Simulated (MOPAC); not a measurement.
## Property calculation of CH8GeNS (charge +1)

- system: CH8GeNS, charge +1
- method: PM6, closed shell, COSMO solvent water (MOPAC 23.2.5)

The geometry was optimised with PM6.

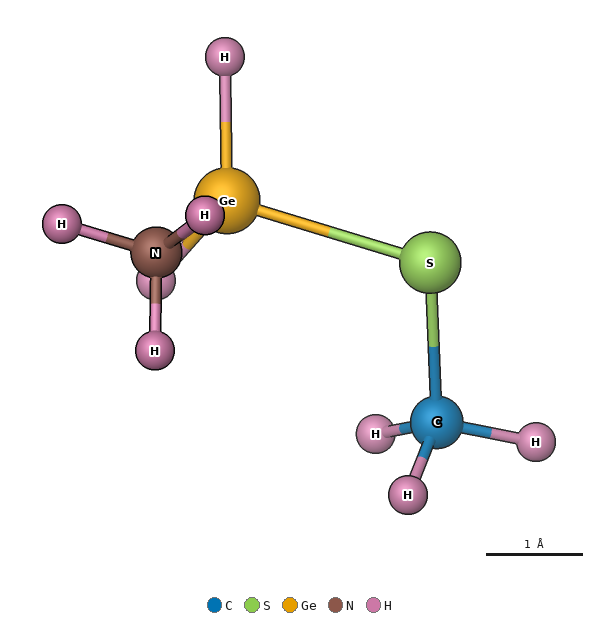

Figure 1. The structure (ball-and-stick view, seen at a tilt). Sticks mark near contacts. Bond lengths as drawn: C–H 1.10 Å, C–S 1.81 Å, Ge–H 1.50 Å, Ge–N 1.96 Å, Ge–S 2.23 Å and H–N 1.04 Å.

**Key numbers**

| quantity | value |
| --- | --- |
| outcome | converged |
| total energy | −24.350855 hartree |
| dispersion energy | 0.000000 hartree |
| heat of formation | 70.79 kcal/mol |
| basis functions | 29 |
| HOMO | −9.60 eV |
| LUMO | −0.63 eV |
| hardware | 1 thread of Arm Neoverse N1, 16 GiB of memory available, shared host |
| peak memory | 0.075 GiB |

**Notes**

MOPAC's energies along a path are heats of formation.

**The input (run.mop)**
```
SUPER SINGLET CHARGE=1 1SCF DISP EPS=78.4 PL PM6 AUX(PRECISION=9) THREADS=1
CH8GeNS

C     -1.827725 +1     1.191930 +1    -0.571335 +1
S     -0.430131 +1     1.486729 +1     0.545349 +1
Ge     0.306385 +1    -0.541849 +1     1.105506 +1
N      1.709552 +1    -0.804204 +1    -0.239153 +1
H     -2.434878 +1     0.320113 +1    -0.288731 +1
H     -2.485243 +1     2.073524 +1    -0.547127 +1
H     -1.486952 +1     1.042005 +1    -1.603723 +1
H     -0.702900 +1    -1.612850 +1     0.813015 +1
H      1.062607 +1    -0.406051 +1     2.395602 +1
H      1.367320 +1    -0.868448 +1    -1.214470 +1
H      2.259857 +1    -1.675331 +1    -0.101635 +1
H      2.422393 +1    -0.051232 +1    -0.261783 +1
```

Launched with:
```bash
mopac run.mop
```

**The program's output**
```
MOPAC v23.2.5
PM6 CALCULATION RESULTS

 *  PM6        - The PM6 Hamiltonian to be used
 *  SINGLET    - SPIN STATE DEFINED AS A SINGLET
 *
 *
 *
 *                 CHARGE ON SYSTEM = +1
 *
 *
 *
 *  EPS=78.4   - USE COSMO IMPLICIT SOLVATION MODEL
 *  1SCF       - DO 1 SCF AND THEN STOP
 *  THREADS=1  - MULTI-THREADING NOT USED
 *  AUX        - OUTPUT AUXILIARY INFORMATION
 *  DISP       - PRINT DISPERSION AND HYDROGEN BOND ENERGIES
 *  SUPER      - PRINT SUPERDELOCALIZABILITIES
 *  PL         - MONITOR CONVERGENCE IN DENSITY MATRIX
SUPER SINGLET CHARGE=1 1SCF DISP EPS=78.4 PL PM6 AUX(PRECISION=9) THREADS=1
 CH8GeNS

   ATOM   CHEMICAL          X               Y               Z
  NUMBER   SYMBOL      (ANGSTROMS)     (ANGSTROMS)     (ANGSTROMS)

     1       C         -1.82772500  *   1.19193000  *  -0.57133500  *
     2       S         -0.43013100  *   1.48672900  *   0.54534900  *
     3      Ge          0.30638500  *  -0.54184900  *   1.10550600  *
     4       N          1.70955200  *  -0.80420400  *  -0.23915300  *
     5       H         -2.43487800  *   0.32011300  *  -0.28873100  *
     6       H         -2.48524300  *   2.07352400  *  -0.54712700  *
     7       H         -1.48695200  *   1.04200500  *  -1.60372300  *
     8       H         -0.70290000  *  -1.61285000  *   0.81301500  *
     9       H          1.06260700  *  -0.40605100  *   2.39560200  *
    10       H          1.36732000  *  -0.86844800  *  -1.21447000  *
    11       H          2.25985700  *  -1.67533100  *  -0.10163500  *
    12       H          2.42239300  *  -0.05123200  *  -0.26178300  *

          CARTESIAN COORDINATES

    NO.       ATOM           X           Y           Z

     1         C         -1.8277      1.1919     -0.5713
     2         S         -0.4301      1.4867      0.5453
     3        Ge          0.3064     -0.5418      1.1055
     4         N          1.7096     -0.8042     -0.2392
     5         H         -2.4349      0.3201     -0.2887
     6         H         -2.4852      2.0735     -0.5471
     7         H         -1.4870      1.0420     -1.6037
     8         H         -0.7029     -1.6129      0.8130
     9         H          1.0626     -0.4061      2.3956
    10         H          1.3673     -0.8684     -1.2145
    11         H          2.2599     -1.6753     -0.1016
    12         H          2.4224     -0.0512     -0.2618

           Empirical Formula: C H8 N S Ge  =    12 atoms

      MOLECULAR POINT GROUP   :   C1

 SINGLET STATE CALCULATION

      RHF CALCULATION, NO. OF DOUBLY OCCUPIED LEVELS = 13

 ITERATION   1 PLS= 0.100E+01 0.000E+00 ENERGY     4175.603907 DELTAE 4075.6039071
 ITERATION   2 PLS= 0.122E+01 0.000E+00 ENERGY      163.839710 DELTAE-4011.7641972
 ITERATION   3 PLS= 0.350E-01 0.000E+00 ENERGY      152.299668 DELTAE  -11.5400419
 ITERATION   4 PLS= 0.226E-01 0.000E+00 ENERGY      135.258583 DELTAE  -17.0410850
 ITERATION   5 PLS= 0.149E-01 0.000E+00 ENERGY      141.685733 DELTAE    6.4271499
 ITERATION   6 PLS= 0.495E-02 0.000E+00 ENERGY      141.491292 DELTAE   -0.1944408
 ITERATION   7 PLS= 0.194E-02 0.000E+00 ENERGY      141.337773 DELTAE   -0.1535190
 ITERATION   8 PLS= 0.149E-02 0.000E+00 ENERGY      141.384345 DELTAE    0.0465718
 ITERATION   9 PLS= 0.104E-02 0.000E+00 ENERGY      141.377110 DELTAE   -0.0072352
 ITERATION  10 PLS= 0.780E-03 0.000E+00 ENERGY      141.332209 DELTAE   -0.0449004
 ITERATION  11 PLS= 0.198E-03 0.000E+00 ENERGY      141.365782 DELTAE    0.0335725
 ITERATION  12 PLS= 0.990E-04 0.000E+00 ENERGY      141.365705 DELTAE   -0.0000770
 ITERATION  13 PLS= 0.714E-04 0.000E+00 ENERGY      141.365459 DELTAE   -0.0002458
 ITERATION  14 PLS= 0.165E-04 0.000E+00 ENERGY      141.365612 DELTAE    0.0001531
 ITERATION   1 PLS= 0.127E-04 0.000E+00 ENERGY       75.785747 DELTAE  -24.2142525
 ITERATION   2 PLS= 0.887E-01 0.000E+00 ENERGY       72.223620 DELTAE   -3.5621279
 ITERATION   3 PLS= 0.443E-01 0.000E+00 ENERGY       71.315855 DELTAE   -0.9077642
 ITERATION   4 PLS= 0.253E-01 0.000E+00 ENERGY       70.199431 DELTAE   -1.1164243
 ITERATION   5 PLS= 0.338E-02 0.000E+00 ENERGY       70.814153 DELTAE    0.6147218
 ITERATION   6 PLS= 0.242E-02 0.000E+00 ENERGY       70.802753 DELTAE   -0.0114000
 ITERATION   7 PLS= 0.188E-02 0.000E+00 ENERGY       70.765209 DELTAE   -0.0375434
 ITERATION   8 PLS= 0.703E-03 0.000E+00 ENERGY       70.790420 DELTAE    0.0252106
 ITERATION   9 PLS= 0.407E-03 0.000E+00 ENERGY       70.790222 DELTAE   -0.0001979
 ITERATION  10 PLS= 0.251E-03 0.000E+00 ENERGY       70.789808 DELTAE   -0.0004146
 ITERATION  11 PLS= 0.432E-04 0.000E+00 ENERGY       70.790000 DELTAE    0.0001921

 -------------------------------------------------------------------------------
 SUPER SINGLET CHARGE=1 1SCF DISP EPS=78.4 PL PM6 AUX(PRECISION=9) THREADS=1
 CH8GeNS

     1SCF WAS SPECIFIED, SO BFGS WAS NOT USED
     SCF FIELD WAS ACHIEVED

                              PM6 CALCULATION

          FINAL HEAT OF FORMATION =         70.78999 KCAL/MOL =     296.18530 KJ/MOL

          TOTAL ENERGY            =     -15280.39207 KCAL/MOL = ELECTRONIC ENERGY + CORE-CORE REPULSION + SOLVATION ENERGY
          ENERGY OF ATOMS         =      15351.18206 KCAL/MOL
                              SUM =         70.78999 KCAL/MOL
          DISPERSION ENERGY       =          0.00000 KCAL/MOL
                              SUM =         70.78999 KCAL/MOL = FINAL HEAT OF FORMATION

          VAN DER WAALS AREA      =        136.62 SQUARE ANGSTROMS

          TOTAL ENERGY            =       -662.62051 EV
          ELECTRONIC ENERGY       =       -631.52190 EV
          CORE-CORE REPULSION     =        -31.09862 EV

          DIELECTRIC ENERGY       =         -3.32790 EV
          COSMO AREA              =        136.62 SQUARE ANGSTROMS
          COSMO VOLUME            =        130.34 CUBIC ANGSTROMS

          IONIZATION POTENTIAL    =          9.597338 EV
          HOMO LUMO ENERGIES (EV) =         -9.597 -0.631
          NO. OF FILLED LEVELS    =         13
          MOLECULAR WEIGHT        =        138.7309         POINT GROUP:  C1

          MOLECULAR DIMENSIONS (Angstroms)

            Atom       Atom       Distance
            H    11    H     6     6.06369
            H     9    H     7     3.80164
            H    12    H     8     3.27912

          SCF CALCULATIONS        =          2

          WALL-CLOCK TIME         =      0.070 SECONDS
          COMPUTATION TIME        =      0.022 SECONDS

   ATOM   CHEMICAL          X               Y               Z
  NUMBER   SYMBOL      (ANGSTROMS)     (ANGSTROMS)     (ANGSTROMS)

     1       C         -1.82772500  *   1.19193000  *  -0.57133500  *
     2       S         -0.43013100  *   1.48672900  *   0.54534900  *
     3      Ge          0.30638500  *  -0.54184900  *   1.10550600  *
     4       N          1.70955200  *  -0.80420400  *  -0.23915300  *
     5       H         -2.43487800  *   0.32011300  *  -0.28873100  *
     6       H         -2.48524300  *   2.07352400  *  -0.54712700  *
     7       H         -1.48695200  *   1.04200500  *  -1.60372300  *
     8       H         -0.70290000  *  -1.61285000  *   0.81301500  *
     9       H          1.06260700  *  -0.40605100  *   2.39560200  *
    10       H          1.36732000  *  -0.86844800  *  -1.21447000  *
    11       H          2.25985700  *  -1.67533100  *  -0.10163500  *
    12       H          2.42239300  *  -0.05123200  *  -0.26178300  *

                             CARTESIAN COORDINATES

   1    C       -1.827725000     1.191930000    -0.571335000
   2    S       -0.430131000     1.486729000     0.545349000
   3   Ge        0.306385000    -0.541849000     1.105506000
   4    N        1.709552000    -0.804204000    -0.239153000
   5    H       -2.434878000     0.320113000    -0.288731000
   6    H       -2.485243000     2.073524000    -0.547127000
   7    H       -1.486952000     1.042005000    -1.603723000
   8    H       -0.702900000    -1.612850000     0.813015000
   9    H        1.062607000    -0.406051000     2.395602000
  10    H        1.367320000    -0.868448000    -1.214470000
  11    H        2.259857000    -1.675331000    -0.101635000
  12    H        2.422393000    -0.051232000    -0.261783000

           Empirical Formula: C H8 N S Ge  =    12 atoms

      MOLECULAR POINT GROUP   :   C1

                  EIGENVALUES
 -32.46397 -30.12301 -23.47506 -18.98889 -17.36233 -17.23624 -14.62947 -14.52480
 -13.84773 -13.12751 -11.91354 -10.41870  -9.59734  -0.63138  -0.31768   0.24041
   1.83806   1.90801   2.10311   2.20758   2.62546   2.83283   3.00051   4.12326
   5.33781   5.43490   5.46136   5.50643   6.22808

           SUPERDELOCALIZABILITIES

 Mulliken electronegativity:        5.114361
 Parr & Pople absolute hardness:    4.482978
 Schuurmann MO shift alpha:        -5.114361

 Ehomo:                            -9.597338
 Elumo:                            -0.631383

  a   n        Dn(r)        De(r)   q(r) - Z(r)

  C   1    -0.404526    -0.444372    -4.465289
  S   2    -1.723838    -0.893839    -6.427121
 Ge   3    -1.118664    -0.016372    -0.100349
  N   4    -0.886442    -0.282456    -2.599903

 Total:    -4.133470    -1.637039

  a   n        piS(r)

  C   1    -0.198815
  S   2    -0.231185
 Ge   3    -0.249253
  N   4    -0.156191

 Total:    -0.835444

  a   n       homo-1         homo         lumo       lumo+1

  C   1     6.180076     3.122247     5.617078     0.841233
  S   2    63.658705    90.064822    32.620993     4.792494
 Ge   3     1.032003     1.452045     2.264940     0.877290
  N   4    18.039924     0.934647    59.079120    34.080527

              NET ATOMIC CHARGES AND DIPOLE CONTRIBUTIONS

  ATOM NO.   TYPE          CHARGE      No. of ELECS.   s-Pop       p-Pop       d-Pop
    1          C          -0.465323        4.4653     1.10270     3.36262
    2          S          -0.427082        6.4271     1.93463     4.36149     0.13096
    3         Ge           0.706951        3.2930     1.19665     2.09640
    4          N          -0.352697        5.3527     1.46537     3.88733
    5          H           0.192497        0.8075     0.80750
    6          H           0.185449        0.8146     0.81455
    7          H           0.189371        0.8106     0.81063
    8          H           0.064275        0.9357     0.93572
    9          H           0.066155        0.9338     0.93385
   10          H           0.276806        0.7232     0.72319
   11          H           0.282763        0.7172     0.71724
   12          H           0.280836        0.7192     0.71916
 DIPOLE           X         Y         Z       TOTAL
 POINT-CHG.     5.208    -7.580    -1.991     9.410
 HYBRID         0.052     0.875    -1.072     1.384
 SUM            5.260    -6.705    -3.063     9.056

          ATOMIC ORBITAL ELECTRON POPULATIONS

     Atom    s        px        py        pz      x^2-y^2     xz        z^2       yz        xy
    1  C   1.10270   1.04423   1.20666   1.11173
    2  S   1.93463   1.38124   1.38956   1.59069   0.02763   0.03185   0.01868   0.02219   0.03061
    3 Ge   1.19665   0.69572   0.67696   0.72372
    4  N   1.46537   1.31173   1.27074   1.30485
    5  H   0.80750
    6  H   0.81455
    7  H   0.81063
    8  H   0.93572
    9  H   0.93385
   10  H   0.72319
   11  H   0.71724
   12  H   0.71916

 *                    *
 * JOB ENDED NORMALLY *
 *                    *

 TOTAL JOB TIME:             0.08 SECONDS

 == MOPAC DONE ==
```

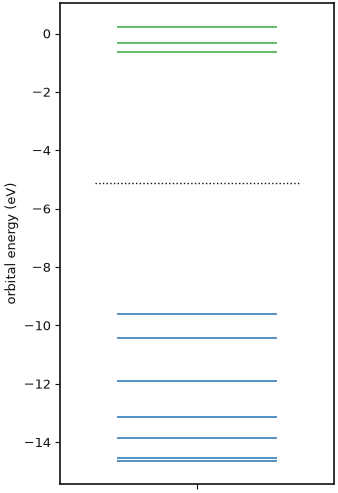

Figure 2. Orbital energies near the frontier; the dotted line parts filled from empty levels, and levels within 0.02 eV of each other stand side by side. Highest filled −9.60 eV, lowest empty −0.63 eV, 8.97 eV apart.
